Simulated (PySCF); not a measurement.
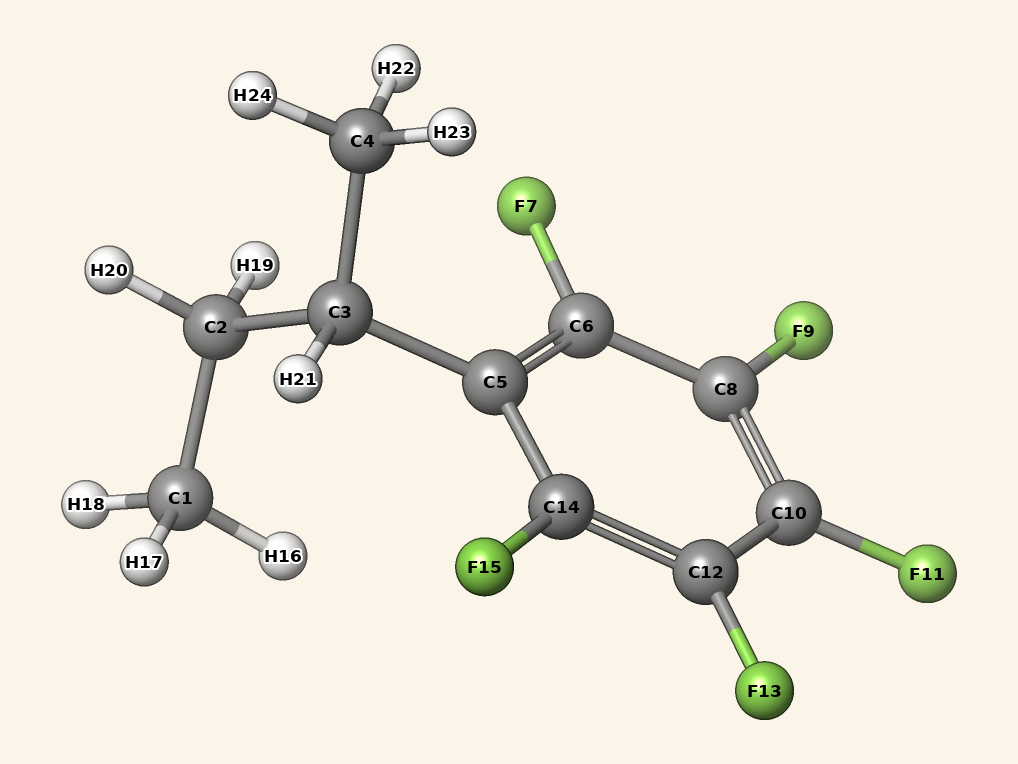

Computed geometry: GFN2-xTB optimisation. No frequency run is at hand to confirm it as a minimum. Level of theory: delta-SCF UKS SCAN, pcX-2 on the ionised atom, pcseg-1 elsewhere, spin-free X2C (atomic blocks) (PySCF 2.14.0).

Give the core-electron binding energies (to vacuum) of C2 1s, F7 1s, F13 1s.

```json
{"atom": "C2", "level": "1s", "binding energy (eV)": "290.6"}
{"atom": "F7", "level": "1s", "binding energy (eV)": "693.5"}
{"atom": "F13", "level": "1s", "binding energy (eV)": "693.7"}
```

Time and hardware: the PySCF run behind this (24 atoms in its input) took 3.1 min of wall time on one thread of Arm Neoverse N1, with a peak memory of 0.68 GiB. The host was shared with other jobs, which can slow a run.
